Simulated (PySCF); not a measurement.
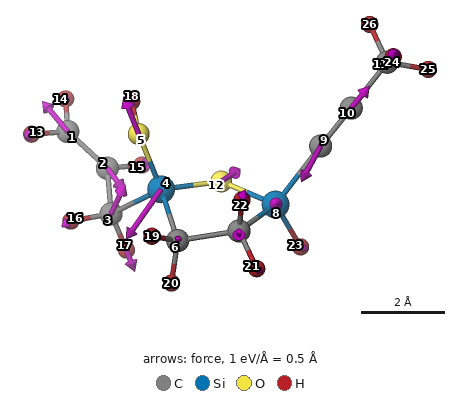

Starting geometry of C8H14O2Si2 with the computed forces as purple arrows. Style: ball-and-stick. Shown at a tilt.

The start comes from GFN2-xTB. Its atoms were then displaced at random by about 0.01 Å.

Method: PySCF 2.14.0, density-fitted response routines, PBE0-D3(BJ)/def2-SVP geometry optimisation, gas phase. 

> Is this structure relaxed? If not, where do the atoms go?

It isn't relaxed: the largest force vector, on a Si atom, is 3.03 eV/Å. The final displacements have little in common with the starting forces (cosine between the two patterns 0.09). The energy falls by 0.387 eV in 11 geometry steps. The atom that moves furthest after the best rigid fit is an H atom (0.53 Å). Largest moves by element: H 0.53 Å, C 0.31 Å, O 0.23 Å, Si 0.14 Å. Among the contacts that change: C–Si 1.949 → 1.882 Å, O–Si 1.614 → 1.679 Å, O–Si 1.605 → 1.660 Å, C–H 1.069 → 1.102 Å. Bond angles that change, for instance: Si–O–H 120.5° → 113.5°, C–Si–H 114.2° → 108.5°, C–Si–O 108.2° → 111.8°. The run took 10 min on 2 threads of Intel(R) Xeon(R) Platinum 8175M CPU @ 2.50GHz, on a shared host.
